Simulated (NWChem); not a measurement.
# CHBFO+ (SMILES [O+]#CBF) at UM06-D3(0)/4-31G (Cartesian functions, inhess 1)

We compute a geometry optimisation of CHBFO+. 

The calculation is run with NWChem 7.3.0.

## Step 1: The system as given

CHBFO+ has 5 atoms, charge +1, and is taken as a singlet. As SMILES, `[O+]#CBF`. Geometry: a GFN2-xTB relaxation, a rough one for these elements and not checked as a minimum. The run starts from this shape.

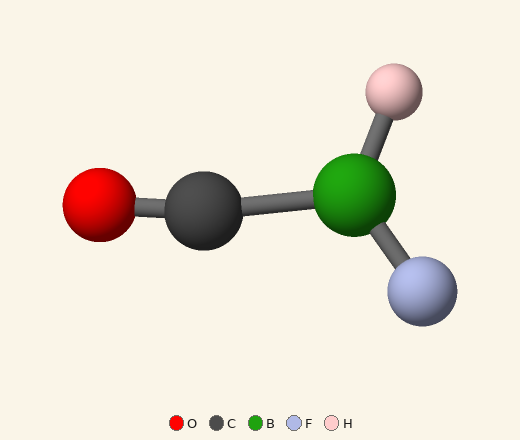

Viewed from a chosen angle; oxygen red, carbon dark grey, boron green, fluorine light blue, hydrogen pink.

## Step 2: A geometry optimisation at UM06-D3(0)/4-31G (Cartesian functions, inhess 1)

Contents of job.nw:

```
start job
title "CHBFO optimise"
memory total 2200 mb
charge 1

geometry units angstroms noautosym
  O        0.493970      -1.218080       1.588380
  C        0.146750      -0.620160       0.729320
  B       -0.132910       0.380610      -0.483230
  F       -1.214410       0.281190      -1.136490
  H        0.706590       1.176430      -0.697970
end

basis cartesian
  * library 4-31G
end

dft
  xc m06
  odft
  disp vdw 3
  grid fine
  convergence energy 1e-08
  vectors input hcore
  mulliken
  noprint "final vectors analysis"
end

driver
  maxiter 50
  inhess 1
end

task dft optimize
```

Command:

```console
$ nwchem job.nw > job.out
```

Log:

```text
Northwest Computational Chemistry Package (NWChem) 7.3.0
             --------------------------------------------------------

           Job information
           ---------------

    nwchem branch   = 7.3.0
    use scalapack   = T
    input           = job.nw
    prefix          = job.
    data base       = ./job.db
    status          = startup
    nproc           =        1

           Memory information
           ------------------

    heap     =     72089600 doubles =      550.0 Mbytes
    stack    =     72089597 doubles =      550.0 Mbytes
    global   =    144179200 doubles =     1100.0 Mbytes (distinct from heap & stack)
    total    =    288358397 doubles =     2200.0 Mbytes
    verify   = yes
    hardfail = no

           Directory information
           ---------------------

  0 permanent = .
  0 scratch   = .

                                NWChem Input Module
                                -------------------

                                  CHBFO optimise
                                  --------------

 Scaling coordinates for geometry "geometry" by  1.889725989
 (inverse scale =  0.529177249)

          ------
          auto-z
          ------
  no constraints, skipping    0.0000000000000000
  no constraints, skipping    0.0000000000000000

                             Geometry "geometry" -> ""
                             -------------------------

 Output coordinates in angstroms (scale by  1.889725989 to convert to a.u.)

  No.       Tag          Charge          X              Y              Z
 ---- ---------------- ---------- -------------- -------------- --------------
    1 O                    8.0000     0.70277655    -0.94720379     1.45939966
    2 C                    6.0000     0.35555655    -0.34928379     0.60033966
    3 B                    5.0000     0.07589655     0.65148621    -0.61221034
    4 F                    9.0000    -1.00560345     0.55206621    -1.26547034
    5 H                    1.0000     0.91539655     1.44730621    -0.82695034

      Atomic Mass
      -----------

      O                 15.994910
      C                 12.000000
      B                 11.009310
      F                 18.998400
      H                  1.007825

 Effective nuclear repulsion energy (a.u.)      88.9641293900

            Nuclear Dipole moment (a.u.)
            ----------------------------
        X                 Y               Z
 ---------------- ---------------- ----------------
     0.0000000000     0.0000000000     0.0000000000

                                Z-matrix (autoz)
                                --------

 Units are Angstrom for bonds and degrees for angles

      Type          Name      I     J     K     L     M      Value
      ----------- --------  ----- ----- ----- ----- ----- ----------
    1 Stretch                  1     2                       1.10275
    2 Stretch                  2     3                       1.59688
    3 Stretch                  3     4                       1.26739
    4 Stretch                  3     5                       1.17652
    5 Bend                     1     2     3               170.56527
    6 Bend                     2     3     4               119.45009
    7 Bend                     2     3     5               115.94725
    8 Bend                     4     3     5               124.60190
    9 Torsion                  1     2     3     4        -178.20935
   10 Torsion                  1     2     3     5           1.48949

            XYZ format geometry
            -------------------
     5
 geometry
 O                     0.70277655    -0.94720379     1.45939966
 C                     0.35555655    -0.34928379     0.60033966
 B                     0.07589655     0.65148621    -0.61221034
 F                    -1.00560345     0.55206621    -1.26547034
 H                     0.91539655     1.44730621    -0.82695034

 ==============================================================================
                                internuclear distances
 ------------------------------------------------------------------------------
       center one      |      center two      | atomic units |  angstroms
 ------------------------------------------------------------------------------
    2 C                |   1 O                |     2.08389  |     1.10275
    3 B                |   2 C                |     3.01767  |     1.59688
    4 F                |   3 B                |     2.39502  |     1.26739
    5 H                |   3 B                |     2.22330  |     1.17652
 ------------------------------------------------------------------------------
                         number of included internuclear distances:          4
 ==============================================================================

 ==============================================================================
                                 internuclear angles
 ------------------------------------------------------------------------------
        center 1       |       center 2       |       center 3       |  degrees
[... 119 lines left out ...]
  convergence criterion.
[... 42 lines left out ...]
          Convergence Information
[... 36 lines left out ...]
 2-e energy   =       0.000000
[... 55 lines left out ...]
    Exchange-Corr. energy =      -28.410115761677
[... 140 lines left out ...]
          Spatial weights used:  Erf1
[... 51 lines left out ...]
@    0    -237.86888155  0.0D+00  0.07197  0.02716  0.00000  0.00000     15.2
[... 81 lines left out ...]
          Convergence Information
[... 79 lines left out ...]
      One electron energy =     -488.963602723859
[... 105 lines left out ...]
 new step= 0.62                   predicted energy=   -237.872783
[... 99 lines left out ...]
          Spatial weights used:  Erf1
[... 80 lines left out ...]
         Total DFT energy =     -237.872616148592
[... 118 lines left out ...]
          Convergence on energy requested:  1.00D-08
[... 28 lines left out ...]
          Convergence aids based upon iterative change in
[... 104 lines left out ...]
          Convergence on gradient requested:  5.00D-04
[... 95 lines left out ...]
   convergence    iter        energy       DeltaE   RMS-Dens  Diis-err    time
[... 11 lines left out ...]
 Nuclear repulsion energy =       86.992089444234
[... 178 lines left out ...]
          Convergence on density requested:  1.00D-05
[... 28 lines left out ...]
          total energy or number of iterations.
[... 78 lines left out ...]
    Exchange-Corr. energy =      -28.347324305210
[... 140 lines left out ...]
          Spatial weights used:  Erf1
[... 102 lines left out ...]
          Convergence on energy requested:  1.00D-08
[... 28 lines left out ...]
          Convergence aids based upon iterative change in
[... 78 lines left out ...]
           Coulomb energy =      193.645214026152
[... 138 lines left out ...]
            Nuclear Dipole moment (a.u.)
[... 63 lines left out ...]
          Convergence Information
[... 79 lines left out ...]
      One electron energy =     -490.086497119321
[... 118 lines left out ...]
          Convergence on density requested:  1.00D-05
[... 28 lines left out ...]
          total energy or number of iterations.
[... 122 lines left out ...]
          Spatial weights used:  Erf1
[... 80 lines left out ...]
         Total DFT energy =     -237.874353569983
[... 105 lines left out ...]
     step= 1.00 grad=-4.1D-05 hess= 1.0D-05 energy=   -237.874354 mode=downhill
[... 73 lines left out ...]
          Convergence on gradient requested:  5.00D-04
[... 95 lines left out ...]
   convergence    iter        energy       DeltaE   RMS-Dens  Diis-err    time
[... 11 lines left out ...]
 Nuclear repulsion energy =       86.749244993166
[... 141 lines left out ...]
          Convergence Information
[... 102 lines left out ...]
          Convergence on density requested:  1.00D-05
[... 28 lines left out ...]
          total energy or number of iterations.
[... 78 lines left out ...]
    Exchange-Corr. energy =      -28.345056928991
[... 158 lines left out ...]
  The DFT is already converged
[... 42 lines left out ...]
          Spatial weights used:  Erf1
[... 103 lines left out ...]
          Convergence on energy requested:  1.00D-08
[... 28 lines left out ...]
          Convergence aids based upon iterative change in
[... 78 lines left out ...]
           Coulomb energy =      193.538727514071
[... 138 lines left out ...]
            Nuclear Dipole moment (a.u.)
[... 40 lines left out ...]
          Convergence on gradient requested:  5.00D-04
[... 74 lines left out ...]
@    6    -237.87436750 -1.9D-06  0.00019  0.00007  0.00322  0.00589     69.9
[... 77 lines left out ...]
          Convergence Information
[... 80 lines left out ...]
      One electron energy =     -489.855918391805
[... 105 lines left out ...]
 new step= 1.00                   predicted energy=   -237.874368
[... 72 lines left out ...]
          Convergence on density requested:  1.00D-05
[... 28 lines left out ...]
          total energy or number of iterations.
[... 10 lines left out ...]
      Screening Tolerance Information
      -------------------------------
          Density screening/tol_rho:  1.00D-11
          AO Gaussian exp screening on grid/accAOfunc:  18
          CD Gaussian exp screening on grid/accCDfunc:  20
          XC Gaussian exp screening on grid/accXCfunc:  20
          Schwarz screening/accCoul:  1.00D-09

                            NWChem DFT Gradient Module
                            --------------------------

                                  CHBFO optimise

  charge          =   1.00
  wavefunction    = open shell

                         DFT ENERGY GRADIENTS

    atom               coordinates                        gradient
                 x          y          z           x          y          z
   1 O       1.260832  -1.900402   2.819218    0.000003   0.000014   0.000104
   2 C       0.733809  -0.650029   1.172245   -0.000002  -0.000093  -0.000101
   3 B       0.175146   1.342788  -1.243161    0.000050   0.000076   0.000038
   4 F      -1.978774   0.955816  -2.360398   -0.000007   0.000013  -0.000014
   5 H       1.781904   2.811218  -1.606573   -0.000045  -0.000010  -0.000028

                 ----------------------------------------
                 |  Time  |  1-e(secs)   |  2-e(secs)   |
                 ----------------------------------------
                 |  CPU   |       0.00   |       0.97   |
                 ----------------------------------------
                 |  WALL  |       0.00   |       0.97   |
                 ----------------------------------------
  no constraints, skipping    0.0000000000000000

  ---- ---------------- -------- -------- -------- -------- -------- --------
@    7    -237.87436763 -1.3D-07  0.00007  0.00003  0.00060  0.00121     73.7
                                     ok       ok       ok       ok

                                Z-matrix (autoz)
                                --------

 Units are Angstrom for bonds and degrees for angles

      Type          Name      I     J     K     L     M      Value     Gradient
      ----------- --------  ----- ----- ----- ----- ----- ---------- ----------
    1 Stretch                  1     2                       1.12923    0.00007
    2 Stretch                  2     3                       1.68322    0.00005
    3 Stretch                  3     4                       1.30024    0.00001
[... 6 lines of this table left out ...]
   10 Torsion                  1     2     3     5           1.54850    0.00000

      ----------------------
      Optimization converged
      ----------------------

  ---- ---------------- -------- -------- -------- -------- -------- --------
@    7    -237.87436763 -1.3D-07  0.00007  0.00003  0.00060  0.00121     73.7
                                     ok       ok       ok       ok

                                Z-matrix (autoz)
                                --------

 Units are Angstrom for bonds and degrees for angles

      Type          Name      I     J     K     L     M      Value     Gradient
      ----------- --------  ----- ----- ----- ----- ----- ---------- ----------
    1 Stretch                  1     2                       1.12923    0.00007
    2 Stretch                  2     3                       1.68322    0.00005
    3 Stretch                  3     4                       1.30024    0.00001
[... 6 lines of this table left out ...]
   10 Torsion                  1     2     3     5           1.54850    0.00000

                         Geometry "geometry" -> "geometry"
                         ---------------------------------

 Output coordinates in angstroms (scale by  1.889725989 to convert to a.u.)

  No.       Tag          Charge          X              Y              Z
 ---- ---------------- ---------- -------------- -------------- --------------
    1 O                    8.0000     0.66720387    -1.00564938     1.49186603
    2 C                    6.0000     0.38831516    -0.34398076     0.62032546
    3 B                    5.0000     0.09268329     0.71057260    -0.65785255
    4 F                    9.0000    -1.04712243     0.50579592    -1.24906902
    5 H                    1.0000     0.94294288     1.48763265    -0.85016164

      Atomic Mass
      -----------

      O                 15.994910
      C                 12.000000
      B                 11.009310
      F                 18.998400
      H                  1.007825

 Effective nuclear repulsion energy (a.u.)      86.7805980688

            Nuclear Dipole moment (a.u.)
            ----------------------------
        X                 Y               Z
 ---------------- ---------------- ----------------
    -0.6618211274    -0.9758935090     0.5212533394

                Final and change from initial internal coordinates
                --------------------------------------------------

                                Z-matrix (autoz)
                                --------

 Units are Angstrom for bonds and degrees for angles

      Type          Name      I     J     K     L     M      Value       Change
      ----------- --------  ----- ----- ----- ----- ----- ---------- ----------
    1 Stretch                  1     2                       1.12923    0.02648
    2 Stretch                  2     3                       1.68322    0.08634
    3 Stretch                  3     4                       1.30024    0.03285
[... 6 lines of this table left out ...]
   10 Torsion                  1     2     3     5           1.54850    0.05901

 ==============================================================================
                                internuclear distances
 ------------------------------------------------------------------------------
       center one      |      center two      | atomic units |  angstroms
 ------------------------------------------------------------------------------
    2 C                |   1 O                |     2.13394  |     1.12923
    3 B                |   2 C                |     3.18082  |     1.68322
    4 F                |   3 B                |     2.45710  |     1.30024
    5 H                |   3 B                |     2.20681  |     1.16780
 ------------------------------------------------------------------------------
                         number of included internuclear distances:          4
 ==============================================================================

 ==============================================================================
                                 internuclear angles
 ------------------------------------------------------------------------------
        center 1       |       center 2       |       center 3       |  degrees
 ------------------------------------------------------------------------------
    1 O                |   2 C                |   3 B                |   175.24
    2 C                |   3 B                |   4 F                |   113.61
    2 C                |   3 B                |   5 H                |   114.46
    4 F                |   3 B                |   5 H                |   131.93
 ------------------------------------------------------------------------------
                            number of included internuclear angles:          4
 ==============================================================================

 Task  times  cpu:       73.6s     wall:       73.6s
 Total times  cpu:       73.7s     wall:       73.7s
```

Wall time 74 s (1 thread of Intel Xeon Platinum 8375C at 2.90GHz (Ice Lake), shared host); peak memory 0.11 GiB.

The path in brief:

```tsv
step	energy from the first frame kept (eV)	largest force (eV/Å)
0	0.0000	3.7021
1	-0.1016	1.7144
2	-0.1309	0.9310
3	-0.1481	0.1600
4	-0.1492	0.0355
5	-0.1492	0.0227
6	-0.1493	0.0107
7	-0.1493	0.0071
```

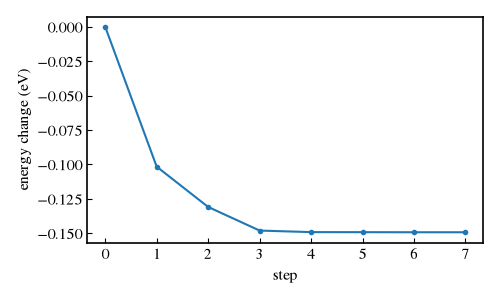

Energy along the run.

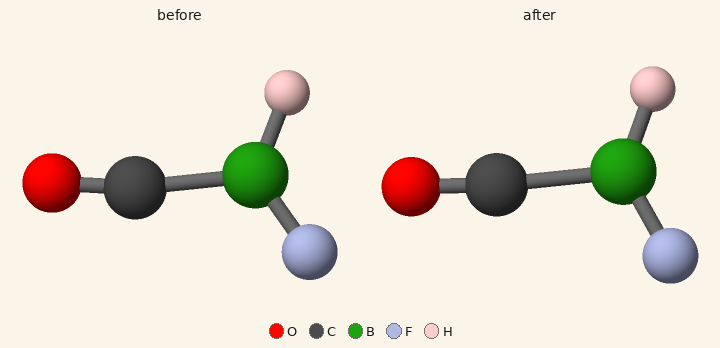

Before and after, at one scale.

After the run. Bond lengths: O1–C2 1.129 Å, C2–B3 1.683 Å, B3–F4 1.300 Å, B3–H5 1.168 Å. Angles: O1–C2–B3 175.2°, C2–B3–F4 113.6°, C2–B3–H5 114.5°, F4–B3–H5 131.9°.

## Step 3: Results

At UM06-D3(0)/4-31G (Cartesian functions, inhess 1):

| quantity | value |
| --- | --- |
| total energy at the end | -237.87437 Eh |
| dispersion energy | -0.34 kJ/mol |

In words: At the final geometry: Bond lengths: O1–C2 1.129 Å, C2–B3 1.683 Å, B3–F4 1.300 Å, B3–H5 1.168 Å. Angles: O1–C2–B3 175.2°, C2–B3–F4 113.6°, C2–B3–H5 114.5°, F4–B3–H5 131.9°. The optimisation took 8 steps and changed the energy by -0.149 eV. Mulliken charges run from -0.23 on F4 to +0.74 on B3; they depend strongly on the basis.
